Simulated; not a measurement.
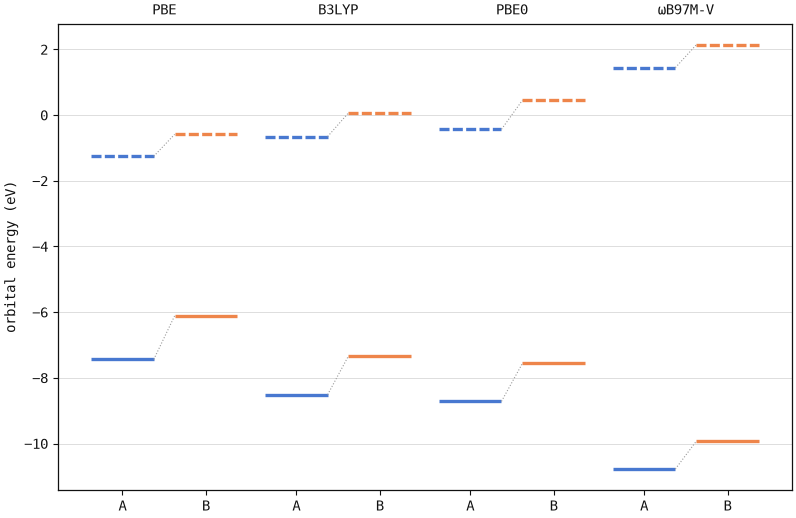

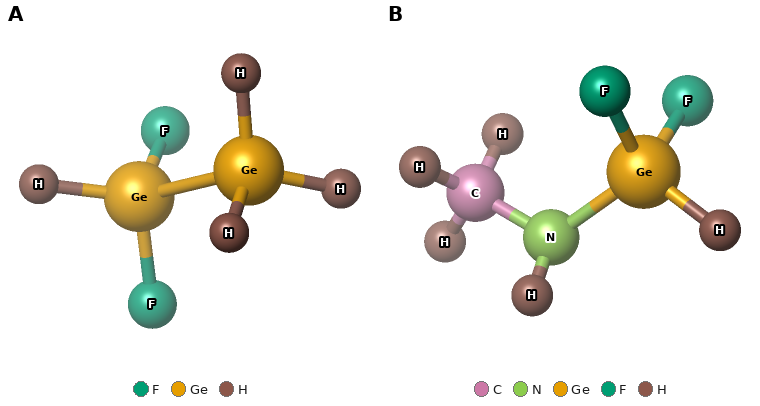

One change: A, Ge₂H₄F₂ (SMILES [F][GeH]([F])[GeH3]), becomes B, CH₅F₂GeN (SMILES C[NH][GeH]([F])[F]). GeH₃ on Ge is replaced by CH₄N (bound through N). HOMO (solid) and LUMO (dashed) computed in def2-TZVPP at PBE0-D4/def2-TZVP geometries, both minima by their frequencies, gas phase. Empty levels above zero depend strongly on the basis.

Question: What does the change do to HOMO and LUMO?

Answer: PBE: the HOMO rises by 1.33 eV, the LUMO rises by 0.67 eV, and the separation goes from 6.18 to 5.53 eV. B3LYP: the HOMO rises by 1.18 eV, the LUMO rises by 0.72 eV, and the separation goes from 7.86 to 7.40 eV. PBE0: the HOMO rises by 1.15 eV, the LUMO rises by 0.88 eV, and the separation goes from 8.28 to 8.01 eV. ωB97M-V: the HOMO rises by 0.84 eV, the LUMO rises by 0.69 eV, and the separation goes from 12.22 to 12.07 eV.

Question: Do the functionals agree on the effect?

Answer: They agree on the direction for both levels; the HOMO shift lies between 0.84 and 1.33 eV and the LUMO shift between 0.67 and 0.88 eV, while the separations themselves differ by up to 6.5 eV between functionals.

Known limits of this run: one conformer of each flexible molecule.
